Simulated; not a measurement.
# States layer by layer in three layers of 1T-GeCl₂

The density of states of three layers of 1T-GeCl₂, projected onto the atoms of each layer (r²SCAN-D4, 24 × 24 k-points in the plane). Symbols along the top name the layers, the dashed line is the valence edge. The brightest or darkest 1 % of values share one colour.

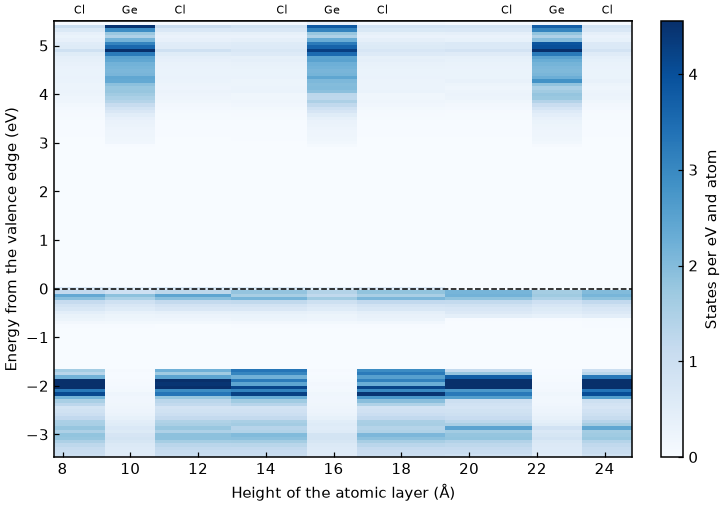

On this mesh of k-points the gap is 2.92 eV, and no layer has states in it. In the top 1 eV of the valence band six of the Cl layers have the most states per atom (0.68 per eV), in the lowest 1 eV of the conduction band the Ge layer at 16.0 Å (0.47). The sheet is a model: the run doesn't tell whether it can be made.

Values given without a source come from calculations.

Run time: 75 s on 4 threads of Intel Xeon Platinum 8488C (Sapphire Rapids), shared host (SCF and DOS, r2SCAN-D4, GeCl2, 9 atoms, k-mesh 24×24×1, cutoff 500 eV).
